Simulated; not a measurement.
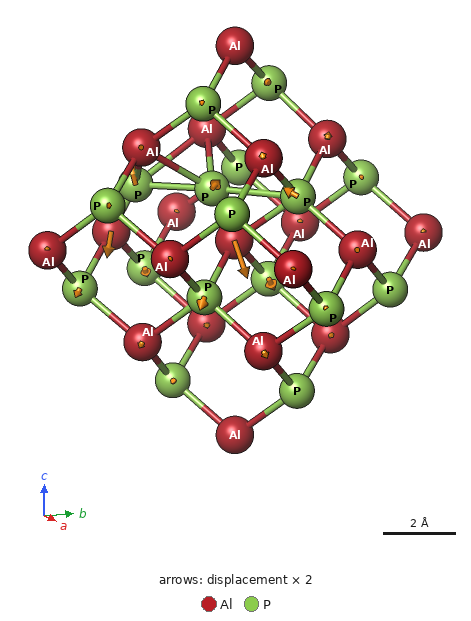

A relaxation of a defect cell of composition Al₃₂P₃₃ (cell charge +1). The starting structure is drawn; orange arrows show the displacements, magnified 2 times.

Style: ball-and-stick. Shown: the atoms within 5.8 Å of the atom that moves most (axes of the cell of the calculation (origin shifted)), slightly off an axis.

The atoms of the start lie slightly off their symmetric places, so part of the fall in energy undoes that.

The calculation used an electronic-structure code, DFT, PBEsol, PAW, plane waves. (plane-wave cutoff 420 eV; k-point mesh 1 × 1 × 1; mesh shifted by (0.25, 0.25, 0.25); no spin polarisation; atoms relaxed in a fixed cell; force threshold 0.03 eV/Å; at most 80 steps)

**What happened in the run?**

The atom that moves furthest is an Al atom (0.58 Å along [1 1 −3]). By element the largest moves are Al 0.58 Å, P 0.37 Å. The lattice vectors keep their values. Among the contacts that change: Al–P 1.565 → 2.258 Å, Al–P 1.566 → 2.232 Å, Al–P 2.671 → 2.391 Å, P–P 2.673 → 2.435 Å. Bond angles that change, for instance: P–Al–P 81.5° → 60.8°, P–Al–P 109.6° → 128.6°, Al–P–Al 109.9° → 92.1°. Over 7 geometry steps the energy falls by 16.380 eV per cell of the calculation. Largest force component: 31 eV/Å at the start, 0.024 eV/Å at the end.

Limits of the set-up: the cell is charged, on a uniform background, and energies carry no finite-size correction.

Cost: the PBEsol relaxation behind this (65 atoms in its input) took 67 s on 7 threads of Arm Neoverse V2. The command was `dft run in.yaml --threads 7 --pin off --max-ram 13300MiB --runs-dir r --events-out ev --progress --plain`. The host was shared, so the time is rough. The program was a development build.
